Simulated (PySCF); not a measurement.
C$_{6}$H$_{7}$N, SMILES `Nc1ccccc1`.

PySCF calculation, PBE0/6-31+G*, gas phase; geometry: GFN2-xTB. No frequency check shows the geometry to be a minimum.

Geometry (Å), atoms numbered from 1:

```
N1      -2.3094   -0.0001    0.0722
C2      -0.9297    0.0001   -0.0008
C3      -0.2192   -1.2004   -0.0021
C4       1.1617   -1.1958   -0.0013
C5       1.8606   -0.0001   -0.0013
C6       1.1618    1.1957   -0.0013
C7      -0.2190    1.2005   -0.0021
H8      -2.7709   -0.8467   -0.2180
H9      -2.7708    0.8470   -0.2180
H10     -0.7621   -2.1354   -0.0025
H11      1.6970   -2.1344   -0.0039
H12      2.9402   -0.0001   -0.0029
H13      1.6973    2.1342   -0.0039
H14     -0.7618    2.1356   -0.0025
```

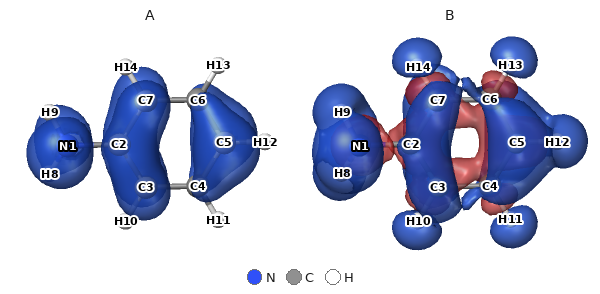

The Fukui function f⁻ from two separate SCF calculations and the density of the HOMO, at ±0.01 e/Å³ (blue positive, red negative).

Which panel is which, and how good is the frozen-orbital picture?

Answer. B is f⁻ (it has negative regions), A the HOMO density. The HOMO lies on N1 (26 %), C5 (18 %) and C2 (14 %); f⁻ (Hirshfeld-condensed) is largest on N1 (0.17) and C5 (0.13); the vertical ionisation energy is 7.72 eV (the stability of the cation's solution wasn't checked). Relaxation shifts 26 % of the electron between atoms. The orbital energy is −5.84 eV.

The PySCF run took 95 s on 1 thread of Intel(R) Xeon(R) Platinum 8375C CPU @ 2.90GHz (Ice Lake), with other jobs on the host, peak memory 0.69 GiB.
